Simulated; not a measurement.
# CHB (triplet): inputs that go wrong at distance B1–C2 = 1.621 Å

1 input is run for CHB (triplet) as typed; the log has to tell whether the result can be used and what must change.

The runs use an electronic-structure code, Gaussian basis; the settings change from run to run.

25 further runs of the same task are left out: 2 for a mislabelled method, 1 for a known fault of the program, 18 that didn't finish, 4 set aside as unsound or not needed.

## 1. The system

The geometry derives from a PBE0/def2-TZVP stationary point (not a proven minimum). One bond is set to the value named and the two fragments are kept rigid.

3 atoms, charge 0, spin multiplicity 3.

Atoms are counted from 1 here; the program's logs count them from 0.

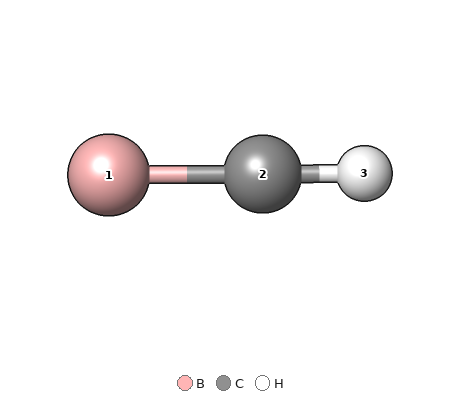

The geometry (boron pink, carbon grey, hydrogen white); atoms are numbered from 1 in the order of the file.

## 2. Attempt 1

in.yaml

```yaml
crystal:
  periodic: [false, false, false]
  atoms:
    - {symbol: B, position_ang: [0.000000, 0.000000, 1.437601]}
    - {symbol: C, position_ang: [0.000000, 0.000000, -0.183399]}
    - {symbol: H, position_ang: [0.000000, 0.000000, -1.254201]}
basis:
  gaussian: {orbitals: STO-3G}
magnetization: {spin_polarized: false, initial_magnetization: 2}
correlation: {method: afqmc, electrons: valence}
```

The run is started by

```
$ dft run in.yaml --threads 1 --pin off --events-out ev --progress --plain --max-ram 2393MiB
```

Output:

```text
Error: YAML parse error: error: line 10 column 23: unknown variant `afqmc`, expected one of mp2, rpa, ccsd, ccsd_t, bccd, bccd_t, ccsdt, ccsdt_q, ccsdt_q_b, ccsdtq, fci, sc_nevpt2, fic_nevpt4_sd, fic_mrcisd_q, fic_mrcisd_q_relaxed
  --> <input>:10:23
   |
 8 |   gaussian: {orbitals: STO-3G}
 9 | magnetization: {spin_polarized: false, initial_magnetization: 2}
10 | correlation: {method: afqmc, electrons: valence}
   |                       ^ unknown variant `afqmc`, expected one of mp2, rpa, ccsd, ccsd_t, bccd, bccd_t, ccsdt, ccsdt_q, ccsdt_q_b, ccsdtq, fci, sc_nevpt2, fic_nevpt4_sd, fic_mrcisd_q, fic_mrcisd_q_relaxed
```

It took 0.03 s on 1 thread of Arm Neoverse V2, shared host.

Diagnosis: The run was refused. The method's name isn't one that the program knows. To mend it, name one from the list in the message.

## 3. Summary

| attempt | level | ended | cause | time |
| --- | --- | --- | --- | --- |
| 1 | 'afqmc'/STO-3G | refused | the method's name isn't one that the program knows | 0.03 s |

1 refused.
